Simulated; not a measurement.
# Geometry relaxation, with input and output: C₂H₇Si

System: C₂H₇Si, multiplicity 2.
Method: PBE0/def2-SVP, UKS.

Figures and captions count atoms from 1; the log counts them from 0 in places.

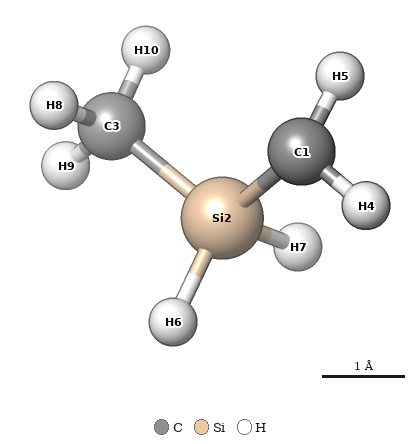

The input geometry (ball-and-stick view, seen at a tilt; atoms are numbered from 1 in the order of the input).

Input
```yaml
crystal:
  periodic: [false, false, false]
  atoms:
    - {symbol: C, position_ang: [-1.050200, 0.967200, -0.661200]}
    - {symbol: Si, position_ang: [-0.309200, -0.653200, -0.087600]}
    - {symbol: C, position_ang: [1.346600, -0.392300, 0.745700]}
    - {symbol: H, position_ang: [-2.015800, 0.806900, -1.146100]}
    - {symbol: H, position_ang: [-1.204900, 1.644900, 0.182100]}
    - {symbol: H, position_ang: [-0.139900, -1.564200, -1.256100]}
    - {symbol: H, position_ang: [-1.245100, -1.319300, 0.863300]}
    - {symbol: H, position_ang: [2.058200, 0.075200, 0.060400]}
    - {symbol: H, position_ang: [1.772600, -1.342000, 1.077400]}
    - {symbol: H, position_ang: [1.244800, 0.255200, 1.620300]}
basis:
  gaussian: {orbitals: def2-SVP}
magnetization: {spin_polarized: true, initial_magnetization: 1}
relax: {}
hamiltonian: {xc: {name: PBE0}}
```

Launch command:
```bash
dft run in.yaml --threads 1 --pin off --max-ram 3480MiB --events-out events.jsonl --progress --plain --runs-dir runs
```

What the program printed
```
The last accepted step is kept in runs//last_step.txt (removed where the run ends without a failure and the disk answers)
Functional definition: PBE0
  name "PBE0"
  parameter a = 0.25
  parameter kappa = 0.804
  parameter beta = 0.06672455060314922
  exchange = (1 - a)*pbe_x(kappa = kappa, mu = beta*pi^2/3) + a*exact_x
  correlation = pbe_c(beta = beta)
884 factors; integrals over basis functions are off by at most 3.3e-4 eV
mean field evaluation 1: about -10048.3318 eV, gradient 3.3e1 eV
mean field evaluation 2: about -10047.1675 eV, gradient 3.5e1 eV
mean field evaluation 4: about -10053.9033 eV, gradient 6.7e-1 eV
mean field evaluation 8: about -10053.9106 eV, gradient 2.3e-2 eV
mean field evaluation 16: about -10053.9106 eV, gradient 5.1e-5 eV
mean field -10053.91061551 eV, -369.4744003344 hartree, gradient 5.1e-5 eV, S^2 0.753772; 0 other end points of the search recorded, 0 dependent functions left out
the calculation of the forces begins
reference -10053.91064144 eV, -369.4744012877 hartree; 17, 16 occupied and 64, 65 virtual orbitals, 884 factors
relax step   1: F+E_penalty+E_count = -10053.91061551 eV  Δ(F+E_penalty+E_count) = +0.000e0 eV  max|allowed force component| = 1.146e0 eV/Å  Δτ_max = 0.0000 Å  (26 SCF iters, accepted)
these checks for a lower state are left out or cut short: starts, cluster_reference, orbital_swaps, neighbouring_geometries, increment
884 factors; integrals over basis functions are off by at most 3.8e-4 eV
mean field -10054.12032877 eV, -369.4821071548 hartree, gradient 1.3e-5 eV, S^2 0.754622; 0 other end points of the search recorded, 0 dependent functions left out
the calculation of the forces begins
reference -10054.12035552 eV, -369.4821081376 hartree; 17, 16 occupied and 64, 65 virtual orbitals, 884 factors
relax step   2: F+E_penalty+E_count = -10054.12032877 eV  Δ(F+E_penalty+E_count) = -2.097e-1 eV  max|allowed force component| = 1.093e0 eV/Å  Δτ_max = 0.1656 Å  (29 SCF iters, accepted)
these checks for a lower state are left out or cut short: starts, cluster_reference, orbital_swaps, neighbouring_geometries, increment
884 factors; integrals over basis functions are off by at most 3.9e-4 eV
mean field -10054.20950711 eV, -369.4853843982 hartree, gradient 7.8e-6 eV, S^2 0.754523; 0 other end points of the search recorded, 0 dependent functions left out
the calculation of the forces begins
reference -10054.20953395 eV, -369.4853853847 hartree; 17, 16 occupied and 64, 65 virtual orbitals, 884 factors
relax step   3: F+E_penalty+E_count = -10054.20950711 eV  Δ(F+E_penalty+E_count) = -8.918e-2 eV  max|allowed force component| = 5.522e-1 eV/Å  Δτ_max = 0.0871 Å  (29 SCF iters, accepted)
these checks for a lower state are left out or cut short: starts, cluster_reference, orbital_swaps, neighbouring_geometries, increment
884 factors; integrals over basis functions are off by at most 4.0e-4 eV
mean field evaluation 32: about -10054.2281 eV, gradient 4.3e-2 eV
mean field -10054.23313628 eV, -369.4862527541 hartree, gradient 8.5e-5 eV, S^2 0.754320; 0 other end points of the search recorded, 0 dependent functions left out
the calculation of the forces begins
reference -10054.23316306 eV, -369.4862537383 hartree; 17, 16 occupied and 64, 65 virtual orbitals, 884 factors
relax step   4: F+E_penalty+E_count = -10054.23313628 eV  Δ(F+E_penalty+E_count) = -2.363e-2 eV  max|allowed force component| = 2.162e-1 eV/Å  Δτ_max = 0.0914 Å  (26 SCF iters, accepted)
these checks for a lower state are left out or cut short: starts, cluster_reference, orbital_swaps, neighbouring_geometries, increment
884 factors; integrals over basis functions are off by at most 3.9e-4 eV
mean field -10054.23432344 eV, -369.4862963817 hartree, gradient 2.4e-5 eV, S^2 0.754337; 0 other end points of the search recorded, 0 dependent functions left out
the calculation of the forces begins
reference -10054.23435023 eV, -369.4862973662 hartree; 17, 16 occupied and 64, 65 virtual orbitals, 884 factors
relax step   5: F+E_penalty+E_count = -10054.23432344 eV  Δ(F+E_penalty+E_count) = -1.187e-3 eV  max|allowed force component| = 3.811e-2 eV/Å  Δτ_max = 0.0145 Å  (25 SCF iters, accepted)
these checks for a lower state are left out or cut short: starts, cluster_reference, orbital_swaps, neighbouring_geometries, increment
884 factors; integrals over basis functions are off by at most 3.9e-4 eV
mean field -10054.23456655 eV, -369.4863053159 hartree, gradient 8.7e-6 eV, S^2 0.754333; 0 other end points of the search recorded, 0 dependent functions left out
the calculation of the forces begins
reference -10054.23459335 eV, -369.4863063006 hartree; 17, 16 occupied and 64, 65 virtual orbitals, 884 factors
relax step   6: F+E_penalty+E_count = -10054.23456655 eV  Δ(F+E_penalty+E_count) = -2.431e-4 eV  max|allowed force component| = 1.413e-2 eV/Å  Δτ_max = 0.0168 Å  (25 SCF iters, accepted)
these checks for a lower state are left out or cut short: starts, cluster_reference, orbital_swaps, neighbouring_geometries, increment
884 factors; integrals over basis functions are off by at most 3.8e-4 eV
mean field -10054.23465132 eV, -369.4863084311 hartree, gradient 2.3e-5 eV, S^2 0.754333; 0 other end points of the search recorded, 0 dependent functions left out
the calculation of the forces begins
reference -10054.23467812 eV, -369.4863094157 hartree; 17, 16 occupied and 64, 65 virtual orbitals, 884 factors
relax step   7: F+E_penalty+E_count = -10054.23465132 eV  Δ(F+E_penalty+E_count) = -8.477e-5 eV  max|allowed force component| = 7.650e-3 eV/Å  Δτ_max = 0.0189 Å  (23 SCF iters, accepted)
884 factors; integrals over basis functions are off by at most 3.8e-4 eV
mean field evaluation 64: about -10054.2347 eV, gradient 5.6e-3 eV
```

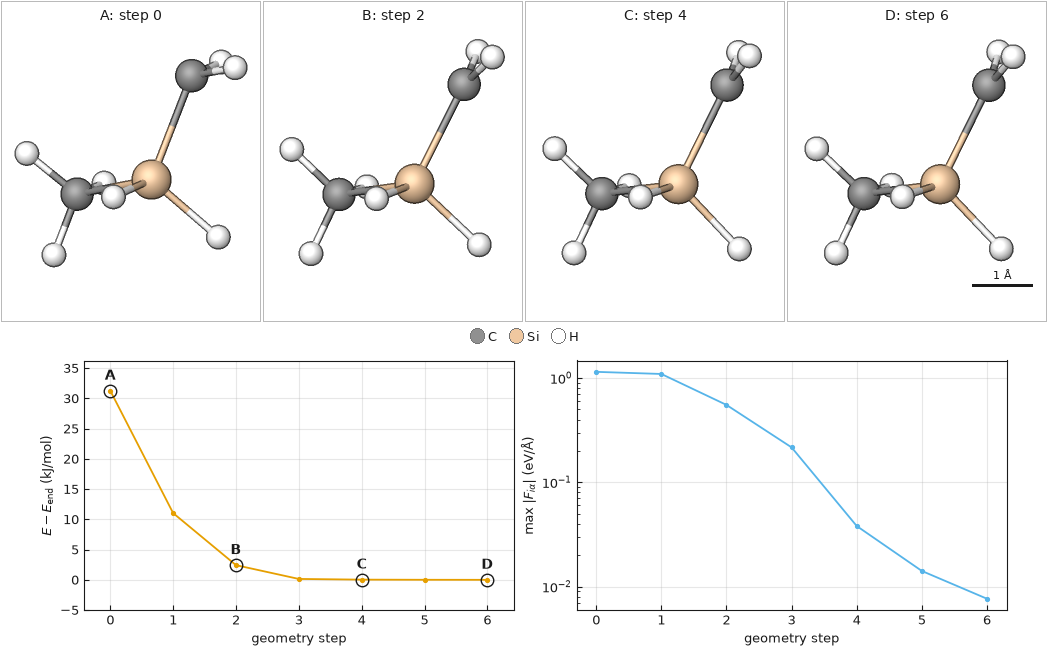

Frames of the relaxation (ball-and-stick view, seen at a tilt) above the curves, on which the letters mark them (the first geometry is step 0 here and step 1 in the log).

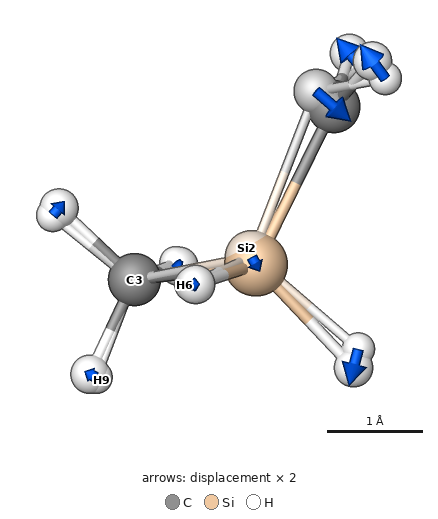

Start (faint) and end (solid) with the displacements as blue arrows, magnified 2 times (ball-and-stick view, seen at a tilt). The two geometries are laid on each other by the best rigid fit. After 6 geometry steps the energy has fallen by 31.3 kJ/mol. The largest force component goes from 1.1 to 0.0076 eV/Å. C1 moves most after the best rigid fit: 0.25 Å. By element the largest moves are C 0.25 Å, H 0.23 Å, Si 0.09 Å. Distances before and after: C1–Si2 1.872 → 1.854 Å, Si2–C3 1.872 → 1.881 Å, Si2–H6 1.491 → 1.498 Å. Among the angles that change: Si2–C1–H4 111.0° → 122.9°, H4–C1–H5 108.0° → 114.4°. (Atoms are counted from 1 in the order of the input.)

```
mean field -10054.23465132 eV, -369.4863084311 hartree, gradient 2.3e-5 eV, S^2 0.754333; 1 other end points of the search recorded, 0 dependent functions left out
the calculation of the forces begins
reference -10054.23467812 eV, -369.4863094157 hartree; 17, 16 occupied and 64, 65 virtual orbitals, 884 factors
Total energy: -10054.23467812 eV, -369.4863094157 hartree
Atom 0 at    -1.203115     0.861359    -0.490111 Å, force    -0.007650     0.004177    -0.003131 eV/Å
Atom 1 at    -0.344146    -0.717341    -0.034761 Å, force     0.002074     0.004923     0.002231 eV/Å
Atom 2 at     1.332792    -0.381775     0.747977 Å, force     0.005545    -0.002052     0.002202 eV/Å
Atom 3 at    -1.920304     0.931078    -1.315521 Å, force    -0.001884    -0.000488    -0.000901 eV/Å
Atom 4 at    -1.074923     1.789748     0.078893 Å, force     0.003201    -0.003657    -0.000099 eV/Å
Atom 5 at    -0.192880    -1.565722    -1.260316 Å, force     0.001034     0.000180    -0.000353 eV/Å
Atom 6 at    -1.184767    -1.502171     0.933269 Å, force     0.000450    -0.000534     0.000238 eV/Å
Atom 7 at     1.993415     0.154722     0.049777 Å, force    -0.001925     0.000722     0.000638 eV/Å
Atom 8 at     1.827309    -1.323141     1.032869 Å, force    -0.000581    -0.002568     0.001192 eV/Å
Atom 9 at     1.223718     0.231642     1.656124 Å, force    -0.000264    -0.000703    -0.002017 eV/Å
Dipole moment:     0.072078     0.133773     0.035246 e Å
```

Trajectory as extended XYZ (Å, eV, eV/Å), 7 frames, from step=1 to step=7
```
10
Properties=species:S:1:pos:R:3:forces:R:3 step=1 energy=-10053.91062
C    -1.0502    0.9672   -0.6612   -0.7210  -1.1386   1.1458
Si   -0.3092   -0.6532   -0.0876    0.5999   0.2663  -0.5510
C     1.3466   -0.3923    0.7457   -0.1220  -0.0618  -0.0093
H    -2.0158    0.8069   -1.1461   -0.0737   0.3144  -0.6977
H    -1.2049    1.6449    0.1821    0.3023   0.7029  -0.0846
H    -0.1399   -1.5642   -1.2561   -0.0221  -0.1292  -0.0705
H    -1.2451   -1.3193    0.8633   -0.2180   0.0087   0.1154
H     2.0582    0.0752    0.0604    0.1539   0.1183  -0.1880
H     1.7726   -1.3420    1.0774    0.1188  -0.2525   0.1042
H     1.2448    0.2552    1.6203   -0.0181   0.1714   0.2357
10
Properties=species:S:1:pos:R:3:forces:R:3 step=2 energy=-10054.12033
C    -1.1577    0.8921   -0.5601   -1.0934   0.7415   0.1994
Si   -0.2880   -0.6986   -0.0773   -0.3277   0.3700  -0.0403
C     1.3686   -0.4075    0.7564    0.0094   0.0770  -0.0643
H    -2.0488    0.9050   -1.2660    1.0866  -0.1068   0.5921
H    -1.1952    1.7936    0.1338    0.2738  -0.9714  -0.7544
H    -0.1344   -1.6155   -1.2505   -0.0024   0.0705  -0.0389
H    -1.2339   -1.3618    0.8791    0.0502  -0.1690   0.0826
H     2.0563    0.1073    0.0691    0.0395   0.0076  -0.0066
H     1.8366   -1.3551    1.0607   -0.0188  -0.0426  -0.0031
H     1.2538    0.2189    1.6530   -0.0172   0.0231   0.0335
10
Properties=species:S:1:pos:R:3:forces:R:3 step=3 energy=-10054.20951
C    -1.1959    0.8680   -0.5123   -0.3597   0.4620  -0.0931
Si   -0.3189   -0.7120   -0.0474   -0.2639   0.1975   0.0024
C     1.3507   -0.3948    0.7523    0.0317   0.0522  -0.0180
H    -1.9755    0.9248   -1.3088    0.5006  -0.0934   0.4220
H    -1.1245    1.8035    0.0923    0.0432  -0.5522  -0.3274
H    -0.1592   -1.5928   -1.2478   -0.0193   0.0324  -0.0220
H    -1.2184   -1.4361    0.9171    0.0924  -0.0834   0.0087
H     2.0143    0.1503    0.0624   -0.0068  -0.0136   0.0127
H     1.8441   -1.3408    1.0239   -0.0196  -0.0002   0.0046
H     1.2404    0.2084    1.6665    0.0014  -0.0011   0.0101
10
Properties=species:S:1:pos:R:3:forces:R:3 step=4 energy=-10054.23314
C    -1.2034    0.8569   -0.4925   -0.1152   0.2162  -0.0588
Si   -0.3469   -0.7119   -0.0328    0.1652  -0.0747   0.0882
C     1.3394   -0.3835    0.7461   -0.0790  -0.0163  -0.0574
H    -1.8915    0.9349   -1.3431    0.0261  -0.0230   0.0212
H    -1.1154    1.7799    0.0949    0.0169  -0.0449  -0.0056
H    -0.2051   -1.5661   -1.2520    0.0071  -0.0305  -0.0337
H    -1.1832   -1.4822    0.9469   -0.0216  -0.0344   0.0244
H     1.9978    0.1604    0.0519   -0.0021   0.0010  -0.0046
H     1.8330   -1.3289    1.0181   -0.0001  -0.0082   0.0053
H     1.2323    0.2190    1.6608    0.0027   0.0148   0.0211
10
Properties=species:S:1:pos:R:3:forces:R:3 step=5 energy=-10054.23432
C    -1.2057    0.8643   -0.4923    0.0015  -0.0381   0.0029
Si   -0.3464   -0.7147   -0.0311   -0.0052  -0.0109  -0.0090
C     1.3341   -0.3828    0.7452    0.0084   0.0069   0.0132
H    -1.8977    0.9384   -1.3388    0.0034   0.0028   0.0061
H    -1.1038    1.7854    0.0937    0.0034  -0.0042  -0.0019
H    -0.1935   -1.5695   -1.2543   -0.0195   0.0230   0.0263
H    -1.1807   -1.4965    0.9479    0.0070   0.0208  -0.0322
H     1.9930    0.1560    0.0474    0.0009  -0.0016  -0.0032
H     1.8266   -1.3275    1.0230    0.0027  -0.0008  -0.0010
H     1.2312    0.2254    1.6575   -0.0026   0.0021  -0.0012
10
Properties=species:S:1:pos:R:3:forces:R:3 step=6 energy=-10054.23457
C    -1.2061    0.8610   -0.4917    0.0103   0.0141   0.0101
Si   -0.3434   -0.7145   -0.0327   -0.0137  -0.0049  -0.0069
C     1.3356   -0.3823    0.7476   -0.0019  -0.0020  -0.0021
H    -1.9098    0.9332   -1.3283   -0.0020  -0.0026  -0.0001
H    -1.0915    1.7854    0.0868   -0.0026   0.0008  -0.0043
H    -0.1970   -1.5651   -1.2568    0.0096  -0.0046  -0.0042
H    -1.1841   -1.4964    0.9373    0.0016  -0.0037   0.0081
H     1.9959    0.1543    0.0493    0.0004   0.0007   0.0002
H     1.8277   -1.3261    1.0290   -0.0005   0.0012   0.0004
H     1.2299    0.2288    1.6576   -0.0011   0.0010  -0.0010
10
Properties=species:S:1:pos:R:3:forces:R:3 step=7 energy=-10054.23465
C    -1.2031    0.8614   -0.4901   -0.0076   0.0042  -0.0031
Si   -0.3441   -0.7173   -0.0348    0.0021   0.0049   0.0022
C     1.3328   -0.3818    0.7480    0.0055  -0.0021   0.0022
H    -1.9203    0.9311   -1.3155   -0.0019  -0.0005  -0.0009
H    -1.0749    1.7897    0.0789    0.0032  -0.0037  -0.0001
H    -0.1929   -1.5657   -1.2603    0.0010   0.0002  -0.0004
H    -1.1848   -1.5022    0.9333    0.0004  -0.0005   0.0002
H     1.9934    0.1547    0.0498   -0.0019   0.0007   0.0006
H     1.8273   -1.3231    1.0329   -0.0006  -0.0026   0.0012
H     1.2237    0.2316    1.6561   -0.0003  -0.0007  -0.0020
```

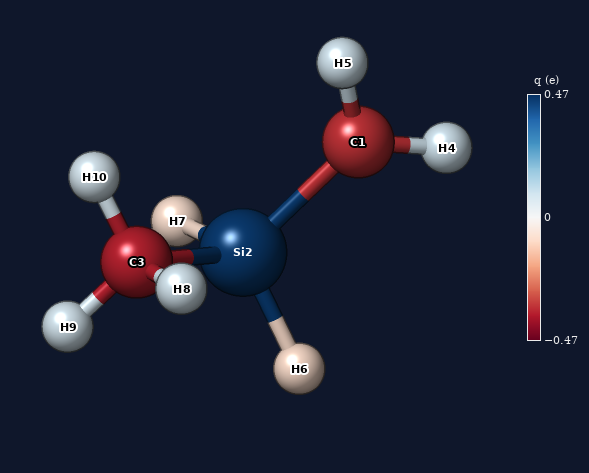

Mulliken charges, as the colour of each atom (ball-and-stick view, seen at a tilt; atoms are numbered from 1 in the order of the input). By element: C −0.36 to −0.34, Si +0.45 and H −0.08 to +0.09 e.

Summary

| quantity | value |
| --- | --- |
| outcome | converged |
| total energy | −369.486309 hartree |
| basis functions | 81 |
| largest force | 0.009 eV/Å |
| ⟨S²⟩ | 0.754 |
| SCF solution under orbital rotations | stable |
| dipole moment | 0.75 D |
| hardware | 1 thread of Arm Neoverse V1, 24 GiB of memory available, shared host |
| wall time | 31 s |
| peak memory | 0.19 GiB |
